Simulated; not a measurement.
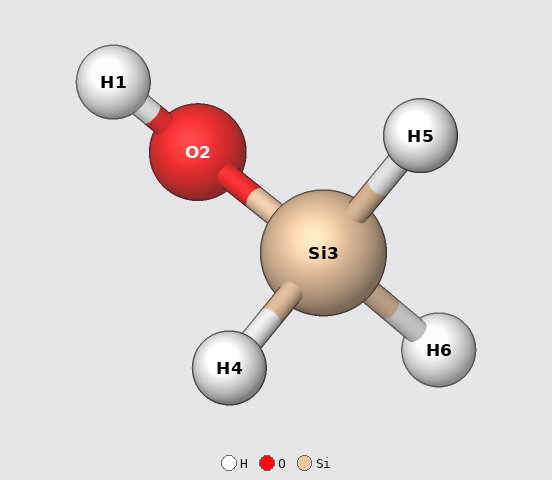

The atoms are numbered. The geometry was computed by an optimisation with PBE0-D4/def2-TZVP.

How are the neighbours of atom 3 arranged?

Si3 has 4 neighbours (O2 at 1.65, H4 at 1.49, H5 at 1.49, H6 at 1.48 Å); the arrangement is tetrahedral.

Describe the coordination of atom 2.

O2 has 2 neighbours (H1 at 0.96, Si3 at 1.65 Å); the arrangement is bent.

The PBE0-D4/def2-TZVP relaxation behind this (6 atoms in its input) took 2.5 s of wall time on 4 threads of Intel Xeon Platinum 8488C. The host was shared with other jobs. The program was a development build.
